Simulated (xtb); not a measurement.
**GFN2-xTB (ALPB octanol) run of CH3AlF2O2 (SMILES OC(F)(F)[O][AlH2])**

We compute a geometry optimisation of CH3AlF2O2. 

The calculation is run with xtb 6.7.1 later snapshot.

4 further runs of the same task are left out: 4 set aside as unsound or not needed.

## (1) Starting point

The species is CH3AlF2O2 (9 atoms), meant as a singlet with charge 0. SMILES: `OC(F)(F)[O][AlH2]`. Geometry: a GFN2-xTB relaxation, a rough one for these elements and not checked as a minimum. This is one conformer, not always the lowest. The run starts from this shape.

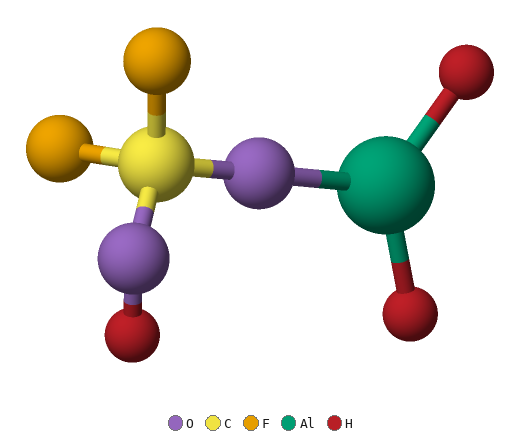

The structure, seen from a chosen angle (oxygen purple, carbon yellow, fluorine amber, aluminium teal, hydrogen red).

## (2) A structure relaxation at GFN2-xTB (ALPB octanol)

File xtb.inp:

```
$chrg 0
$spin 0
$end
```

File mol.coord:

```
$coord
      3.348103364044     -1.600352363162     -0.415456288499  o
      1.319746930916     -1.279344586372      1.069792856412  c
      2.152227980598     -0.599610099344      3.368191152749  f
      0.128350198385     -3.554121306151      1.447473519680  f
     -0.378946779771      0.363488820072      0.217148428981  o
     -2.542135171892      2.374195211196     -0.859976564795  al
      2.840012700916     -2.090604011673     -2.099240060063  h
     -3.837561327584      4.181472585004      0.974796324127  h
     -3.029797895612      2.204856853168     -3.702729368592  h
$end
```

Command:

```
$ xtb mol.coord --gfn2 --alpb octanol --opt --input xtb.inp > xtb.out
```

Output:

```text
* xtb version 6.7.1
[...]
      * Solvation model:               ALPB
        Solvent                        octanol
[...]
        Solvent mass                       1.3023E+02 g/mol
[...]
          :  # basis functions                  33          :
[...]
          :  # electrons                        36          :
[...]
          :  Hamiltonian                  GFN2-xTB          :
[...]
          :  net charge                          0          :
          :  unpaired electrons                  0          :
[...]
   *** convergence criteria satisfied after 11 iterations ***
[...]
   *** GEOMETRY OPTIMIZATION CONVERGED AFTER 11 ITERATIONS ***
[...]
   *** convergence criteria satisfied after 3 iterations ***
[...]
         ::                     SUMMARY                     ::
         :::::::::::::::::::::::::::::::::::::::::::::::::::::
         :: total energy             -22.455886076495 Eh    ::
         :: w/o Gsasa/hb/shift       -22.444877359080 Eh    ::
         :: gradient norm              0.000435777372 Eh/a0 ::
         :: HOMO-LUMO gap              4.739791684623 eV    ::
         ::.................................................::
         :: SCC energy               -22.545409536200 Eh    ::
         :: -> isotropic ES            0.113247278534 Eh    ::
         :: -> anisotropic ES         -0.000601376325 Eh    ::
         :: -> anisotropic XC         -0.025917437601 Eh    ::
         :: -> dispersion             -0.004362028861 Eh    ::
         :: -> Gsolv                  -0.016059012229 Eh    ::
         ::    -> Gelec               -0.005050294813 Eh    ::
         ::    -> Gsasa               -0.004386641252 Eh    ::
         ::    -> Ghb                 -0.008961745539 Eh    ::
         ::    -> Gshift               0.002339669376 Eh    ::
[...]
        18        2.0000           -0.4351978             -11.8423 (HOMO)
        19                         -0.2610137              -7.1025 (LUMO)
[...]
     #   Z          covCN         q      C6AA      α(0)
     1   8          1.660    -0.455    21.953     6.325
     2   6          3.291     0.611    16.241     6.467
     3   9          0.789    -0.227    11.513     4.008
     4   9          0.786    -0.268    11.960     4.085
     5   8          1.591    -0.350    19.940     6.026
     6  13          2.521     0.473    92.897    19.781
     7   1          0.804     0.427     0.438     1.040
     8   1          0.885    -0.100     5.576     3.696
     9   1          0.885    -0.111     6.001     3.834
[...]
     #   Z sym  total        # sym  WBO       # sym  WBO       # sym  WBO
 ---------------------------------------------------------------------------
     1   8      2.003 --     2      1.061     7      0.797
     2   6      3.886 --     1      1.061     5      1.029     3      0.914
                             4      0.861
     3   9      1.055 --     2      0.914
     4   9      1.015 --     2      0.861
     5   8      2.377 --     6      1.200     2      1.029
     6  13      3.088 --     5      1.200     8      0.908     9      0.905
     7   1      0.818 --     1      0.797
     8   1      0.990 --     6      0.908
     9   1      0.988 --     6      0.905
 ---------------------------------------------------------------------------
[...]
molecular dipole:
                 x           y           z       tot (Debye)
 q only:       -0.406       0.463      -1.426
   full:       -0.490       0.443      -1.508       4.185
molecular quadrupole (traceless):
[...]
          | TOTAL ENERGY              -22.455886076495 Eh   |
          | GRADIENT NORM               0.000435777372 Eh/α |
          | HOMO-LUMO GAP               4.739791684623 eV   |
           -------------------------------------------------
[...]
```

Standard error:

```text
normal termination of xtb
```

It took 0.058 s on 1 thread of Arm Neoverse V2, shared host.

Steps, from the record of the run:

| step | energy from the first frame kept (eV) |
| --- | --- |
| 0 | 0.0000 |
| 1 | -0.0045 |
| 2 | -0.0080 |
| 3 | -0.0085 |
| 4 | -0.0089 |
| 5 | -0.0090 |
| 6 | -0.0093 |
| 7 | -0.0098 |
| 8 | -0.0102 |
| 9 | -0.0105 |
| 10 | -0.0107 |

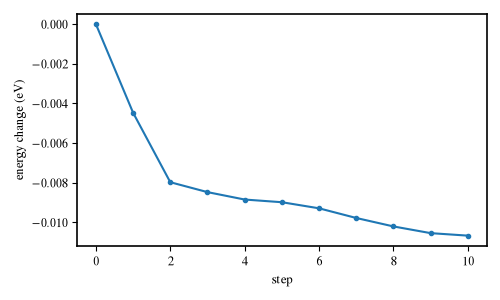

Energy along the run.

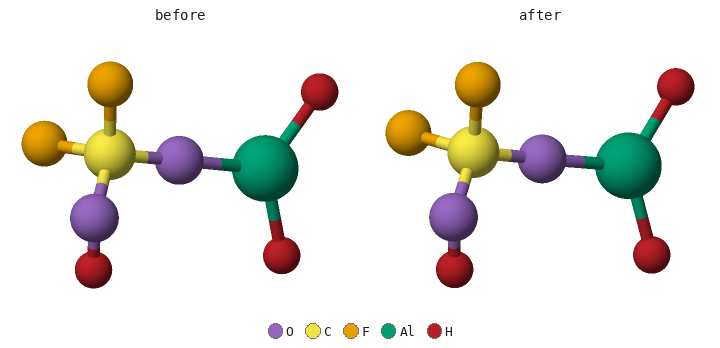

Before and after, at one scale.

After the run. Bond lengths: O1–C2 1.330 Å, C2–F3 1.353 Å, C2–F4 1.384 Å, C2–O5 1.325 Å, O5–Al6 1.668 Å, O1–H7 0.973 Å, Al6–H8 1.528 Å, Al6–H9 1.529 Å. Some angles: O1–C2–F3 107.6°, O1–C2–F4 110.1°, O1–C2–O5 116.2°, F3–C2–F4 103.6°, F3–C2–O5 110.5°, F4–C2–O5 108.1°, C2–O5–Al6 178.8°, C2–O1–H7 112.9°, O5–Al6–H8 119.8°, O5–Al6–H9 113.7°.

## (3) What came out

Level: GFN2-xTB (ALPB octanol).

| quantity | value |
| --- | --- |
| total energy at the end | -22.45589 Eh |
| dipole moment | 4.18 D |
| HOMO energy | -11.84 eV |
| LUMO energy | -7.10 eV |
| HOMO–LUMO gap | 4.74 eV |
| dispersion energy | -11.45 kJ/mol |
| solvent term in the energy | -42.2 kJ/mol |
| mean polarisability (D4 model) | 55.3 bohr³ |

What this shows: At the final geometry: Bond lengths: O1–C2 1.330 Å, C2–F3 1.353 Å, C2–F4 1.384 Å, C2–O5 1.325 Å, O5–Al6 1.668 Å, O1–H7 0.973 Å, Al6–H8 1.528 Å, Al6–H9 1.529 Å. Some angles: O1–C2–F3 107.6°, O1–C2–F4 110.1°, O1–C2–O5 116.2°, F3–C2–F4 103.6°, F3–C2–O5 110.5°, F4–C2–O5 108.1°, C2–O5–Al6 178.8°, C2–O1–H7 112.9°, O5–Al6–H8 119.8°, O5–Al6–H9 113.7°. The optimisation took 11 steps and changed the energy by -0.011 eV.
